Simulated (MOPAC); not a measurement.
# C6H5F (SMILES Fc1ccccc1) at PM6-D3

Aim: the vertical ionisation energy of C6H5F at PM6-D3, from 2 runs. 

The calculation is run with MOPAC 23.2.5.

6 further runs of the same task are left out: 6 set aside as unsound or not needed.

**1. The molecule**

C6H5F has 12 atoms, charge 0, and is taken as a singlet. SMILES: `Fc1ccccc1`. The shape was relaxed beforehand at PM6-D3.

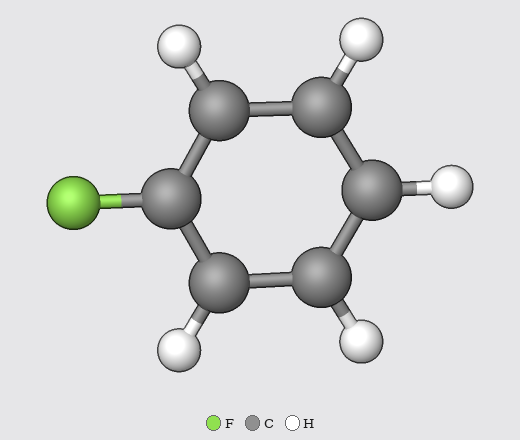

The structure, seen from a chosen angle (fluorine green, carbon grey, hydrogen white).

**2. Vibrational wavenumbers at PM6-D3**

run.mop

```
PM6-D3 SINGLET THERMO(200,600,200) FORCE THREADS=1 AUX(PRECISION=6)
job C6H5F

F      0.364780 +1    -2.648767 +1    -0.053327 +1
C      0.181412 +1    -1.326485 +1    -0.024803 +1
C     -0.762976 +1    -0.806380 +1     0.865011 +1
C     -0.943490 +1     0.579843 +1     0.884008 +1
C     -0.196505 +1     1.404464 +1     0.034646 +1
C      0.740589 +1     0.850550 +1    -0.845280 +1
C      0.943135 +1    -0.532154 +1    -0.886727 +1
H     -1.338612 +1    -1.456308 +1     1.520794 +1
H     -1.671942 +1     1.018730 +1     1.565666 +1
H     -0.345378 +1     2.482418 +1     0.058401 +1
H      1.317714 +1     1.499315 +1    -1.504051 +1
H      1.668810 +1    -0.972869 +1    -1.567122 +1
```

The run is started by

```console
mopac run.mop
```

run.out:

```text
MOPAC v23.2.5
PM6-D3 CALCULATION RESULTS
[...]
           Empirical Formula: C6 H5 F  =    12 atoms
      MOLECULAR POINT GROUP   :   C2v
[...]
 DIPOLE           X         Y         Z       TOTAL
 POINT-CHG.     2.025     0.000    -0.001     2.025
 HYBRID        -0.394     0.000    -0.000     0.394
 SUM            1.630     0.000    -0.001     1.630
          GRADIENT NORM =   0.09963
[...]
          ZERO POINT ENERGY      54.368 KCAL/MOL
[...]
 FREQUENCY           207.86         C  5 -- C  6         +13.7% (112.9%)      0.0%
[...]
 FREQUENCY           355.86         C  3 -- C  4         +23.7% (105.2%)      0.0%
[...]
 FREQUENCY          2747.59         C  6 -- H 11         +42.0% ( 65.5%)    100.0%
[...]
 FREQUENCY          2756.22         C  5 -- H 10         +51.7% ( 72.6%)    100.0%
[...]
 FREQUENCY          2757.76         C  7 -- H 12         +41.9% ( 65.5%)    100.0%
[...]
 FREQUENCY          2768.21         C  5 -- H 10         +26.8% ( 52.2%)    100.0%
[...]
   TEMP. (K)   PARTITION FUNCTION   H.O.F.    ENTHALPY  HEAT CAPACITY ENTROPY
                                   KCAL/MOL   CAL/MOLE    CAL/K/MOL  CAL/K/MOL
 298.00  VIB.     0.3552D+01                  1592.7345    14.6559     7.8637
         ROT.     0.8598D+05                   888.2803     2.9808    25.5591
         INT.     0.3054D+06                  2481.0148    17.6367    33.4228
         TRA.     0.9108D+27                  1480.4672     4.9680    39.5973
         TOT.                      -26.137    3961.4820    22.6047    73.0202
 200.00  VIB.     0.1660D+01                   502.9789     7.6729     3.5219
         ROT.     0.4727D+05                   596.1613     2.9808    24.3705
[...]
           FORCE CONSTANT IN CARTESIAN COORDINATES (Millidynes/A)
    ATOM   CHEMICAL       X               Y               Z
   NUMBER   SYMBOL  FORCE CONSTANT  FORCE CONSTANT  FORCE CONSTANT
      1       F        7.470887        0.840283        0.289184
      2       C       11.442767       10.698761        2.071710
      3       C       10.082671        9.783493        2.126203
      4       C       10.079202        9.644859        2.247598
      5       C        9.508456       10.138693        2.200441
      6       C       10.079229        9.644833        2.247598
      7       C       10.082658        9.783505        2.126203
      8       H        1.693808        3.387850        0.361278
      9       H        1.706532        3.363762        0.369540
     10       H        4.247014        0.844867        0.361823
[...]
 * JOB ENDED NORMALLY *
[...]
```

Run time: 0.32 s. Hardware: 1 thread of Arm Neoverse N1, shared host.

**3. The doublet cation: the energy at PM6-D3**

job.mop

```
PM6-D3 1SCF CHARGE=1 DOUBLET DISP AUX(PRECISION=9) THREADS=1
C6H5F

F      0.364780 1    -2.648767 1    -0.053327 1
C      0.181412 1    -1.326485 1    -0.024803 1
C     -0.762976 1    -0.806380 1     0.865011 1
C     -0.943490 1     0.579843 1     0.884008 1
C     -0.196505 1     1.404464 1     0.034646 1
C      0.740589 1     0.850550 1    -0.845280 1
C      0.943135 1    -0.532154 1    -0.886727 1
H     -1.338612 1    -1.456308 1     1.520794 1
H     -1.671942 1     1.018730 1     1.565666 1
H     -0.345378 1     2.482418 1     0.058401 1
H      1.317714 1     1.499315 1    -1.504051 1
H      1.668810 1    -0.972869 1    -1.567122 1
```

The run is started by

```console
mopac job.mop
```

job.out, cut to the lines that bear on the results:

```text
MOPAC v23.2.5
PM6-D3 CALCULATION RESULTS
[...]
           Empirical Formula: C6 H5 F  =    12 atoms
      MOLECULAR POINT GROUP   :   C2v
[...]
     SCF FIELD WAS ACHIEVED
[...]
                              SUM =        190.75966 KCAL/MOL = FINAL HEAT OF FORMATION
          TOTAL ENERGY            =      -1263.82982 EV
          ELECTRONIC ENERGY       =      -4563.26417 EV
          CORE-CORE REPULSION     =       3299.43435 EV
          COSMO AREA              =        127.17 SQUARE ANGSTROMS
          COSMO VOLUME            =        116.82 CUBIC ANGSTROMS
          IONIZATION POTENTIAL    =         16.040929 EV
          ALPHA SOMO LUMO (EV)    =        -16.041 -6.532
          BETA  SOMO LUMO (EV)    =        -16.166 -9.041
          NO. OF ALPHA ELECTRONS  =         18
          NO. OF BETA  ELECTRONS  =         17
          MOLECULAR WEIGHT        =         96.1039         POINT GROUP:  C2v
[...]
                             CARTESIAN COORDINATES
   1    F        0.364780000    -2.648767000    -0.053327000
[...]
              NET ATOMIC CHARGES AND DIPOLE CONTRIBUTIONS
  ATOM NO.   TYPE          CHARGE      No. of ELECS.   s-Pop       p-Pop
    1          F          -0.038629        7.0386     1.97248     5.06614
    2          C           0.411141        3.5889     1.14721     2.44165
    3          C          -0.198805        4.1988     1.12889     3.06992
    4          C          -0.061086        4.0611     1.12448     2.93660
    5          C           0.052906        3.9471     1.14232     2.80478
    6          C          -0.061450        4.0614     1.12445     2.93700
    7          C          -0.198439        4.1984     1.12892     3.06952
    8          H           0.233329        0.7667     0.76667
    9          H           0.212035        0.7880     0.78797
   10          H           0.203633        0.7964     0.79637
   11          H           0.212061        0.7879     0.78794
   12          H           0.233303        0.7667     0.76670
 DIPOLE           X         Y         Z       TOTAL
 POINT-CHG.    -0.505     3.639     0.078     3.675
 HYBRID         0.055    -0.394    -0.008     0.398
 SUM           -0.450     3.245     0.070     3.277
[...]
                    (S**2)  =    0.797510
[...]
 * JOB ENDED NORMALLY *
[...]
```

Run time: 0.06 s. Hardware: 1 thread of Arm Neoverse N1, shared host.

**4. What came out**

At PM6-D3:

| quantity | value |
| --- | --- |
| run 2, PM6-D3: heat of formation | -26.1 kcal/mol |
| run 2, PM6-D3: lowest harmonic wavenumber | 208 cm⁻¹ |
| run 2, PM6-D3: highest harmonic wavenumber | 2768 cm⁻¹ |
| run 2, PM6-D3: zero-point energy | 227.5 kJ/mol |
| doublet cation: total energy | -46.44489 Eh |
| doublet cation: HOMO energy (over α and β) | -16.04 eV |
| doublet cation: LUMO energy (over α and β) | -9.04 eV |
| doublet cation: dispersion energy | -7.60 kJ/mol |
| doublet cation: heat of formation | 190.8 kcal/mol |
| doublet cation: ⟨S²⟩ | 0.798 |
| vertical ionisation energy (to the doublet cation) | 9.406 eV |

The vertical ionisation energy comes to 9.41 eV (217 kcal/mol). All 30 modes (run 2, PM6-D3) are real, so the shape is a minimum at this level.
